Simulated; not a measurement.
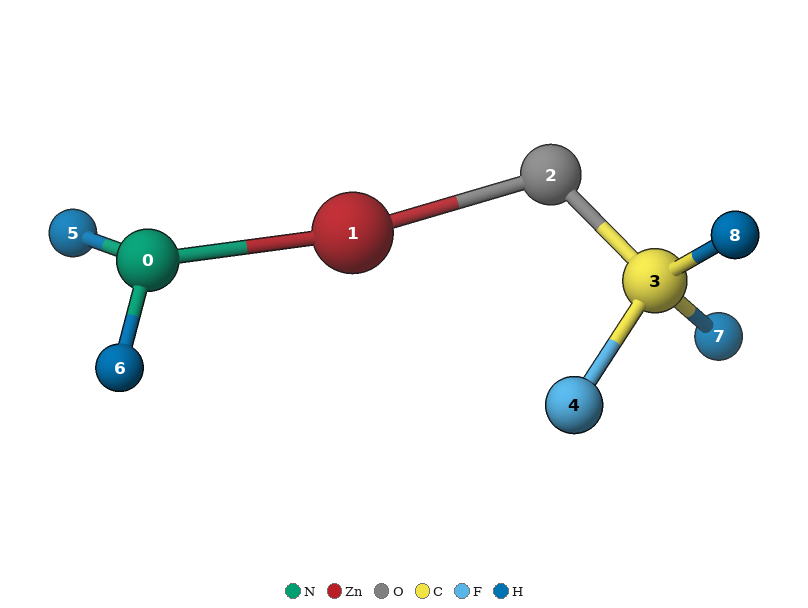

The picture shows the input geometry. Atoms are numbered from 0, in the order of the input.

Input file:

```yaml
crystal:
  periodic: [false, false, false]
  atoms:
    - {symbol: N, position_ang: [-0.100225, 2.239263, -1.094451]}
    - {symbol: Zn, position_ang: [0.337107, 0.751772, -0.156440]}
    - {symbol: O, position_ang: [0.898764, -0.562365, 0.950810]}
    - {symbol: C, position_ang: [0.052759, -1.604602, 0.974805]}
    - {symbol: F, position_ang: [-1.070887, -1.310180, 0.143489]}
    - {symbol: H, position_ang: [0.652563, 2.670369, -1.613819]}
    - {symbol: H, position_ang: [-0.882198, 2.126225, -1.726005]}
    - {symbol: H, position_ang: [0.483188, -2.521503, 0.551406]}
    - {symbol: H, position_ang: [-0.371069, -1.788990, 1.970223]}
basis:
  gaussian: {orbitals: "6-31G*"}
hamiltonian: {xc: {name: PBE}, dispersion: d4}
md: {timestep: 1 fs, n_steps: 30, ensemble: nvt_nose_hoover, temperature: 1500, initial_velocities: maxwell_boltzmann, seed: 215}
```

Command:

```sh
dft run in.yaml --threads 2 --pin off --events-out ev --progress --plain --max-ram 20480MiB --backend cpu
```

What the program printed (its end):

```
mean field -55752.02120757 eV, -2048.8489893008 hartree, gradient 1.8e-5 eV, S^2 0.000000; 1 other end points of the search recorded, 0 dependent functions left out
the calculation of the forces begins
reference -55752.02125328 eV, -2048.8489909806 hartree; 32, 32 occupied and 72, 72 virtual orbitals, 1172 factors
md step    30: t =    30.00 fs  T =  1321.4 K  F+E_penalty+E_count = -55752.16398524 eV  E_kin = 1.195599 eV  conserved = -55750.99898754 eV  (29 SCF iters, 5 dispersion substeps)
Total energy: -55752.16403095 eV, -2048.8542379633 hartree
Atom 0 at    -0.312624     2.124706    -1.016105 Å, force    -0.572163    -0.238203     0.773972 eV/Å
Atom 1 at     0.424888     0.698887    -0.197038 Å, force    -0.702105     0.020222     0.483556 eV/Å
Atom 2 at     0.841479    -0.475601     1.169732 Å, force    -0.640856    -0.335350    -0.917705 eV/Å
Atom 3 at     0.021320    -1.562164     0.930573 Å, force     0.666293     0.612892    -1.321729 eV/Å
Atom 4 at    -1.087328    -1.162578     0.051792 Å, force     0.300990     0.369403     0.043352 eV/Å
Atom 5 at    -0.000747     2.665080    -1.791694 Å, force     0.817712     0.307984    -0.876265 eV/Å
Atom 6 at    -1.270423     2.459785    -0.836181 Å, force     0.312038    -0.591318     0.304121 eV/Å
Atom 7 at     0.492233    -2.384029     0.314021 Å, force    -0.079134     0.310404     0.687419 eV/Å
Atom 8 at    -0.486940    -1.897459     1.820795 Å, force    -0.102774    -0.456033     0.823279 eV/Å
Dipole moment:     0.039583     0.004635    -0.217914 e Å
```

Self-consistency was reached.

Time and hardware: the calculation behind this (9 atoms in its input) took 46 s (wall time) on 2 threads of AMD EPYC 7R13. The host was shared, and the program was a development build.
